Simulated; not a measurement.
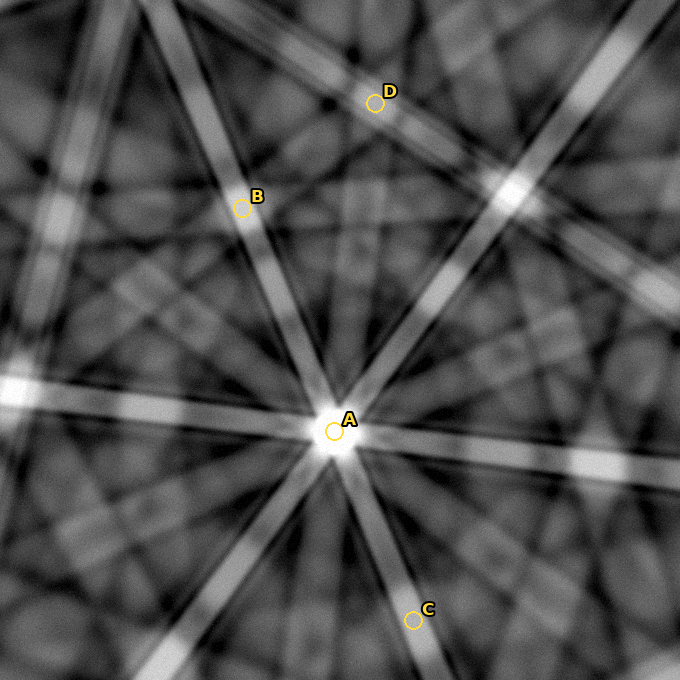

Simulated Kikuchi (electron backscatter) pattern at 10 kV: kinematic bands of width 2θ(Bragg) in gnomonic projection, seen from the camera side; the frame spans ±37° from its centre. Crystal: CmSe, space group Pm-3m (No. 221), a = 3.62 Å. Structure: the input geometry of an electronic-structure calculation (not necessarily at equilibrium); the starting structure was generated, so it need not be a known form of this composition.

```csv
atom,site,symmetry,x,y,z
Cm,1a,m-3m,0.0000,0.0000,0.0000
Se,1b,m-3m,0.5000,0.5000,0.5000
```

Pole A is [111] and pole B is [311].

Question: Index the poles C and D.

Answer: C is [133], 22.0° from A and 51.5° from B. D is [201], 39.2° from A and 19.3° from B.

Question: Which band joins A and B, and how wide is it?

Answer: It comes from the planes common to both zones. The strongest order is 0 1 -1 with d = 2.558 Å, so the band is 2θ = 2.7° wide (λ = 0.1220 Å). Other orders of the same planes (0 2 -2) lie on the same centre line with other widths.

The PBE+U single point behind this (2 atoms in its input) took 6.8 s on 2 threads (processor not recorded). The program was a development build.
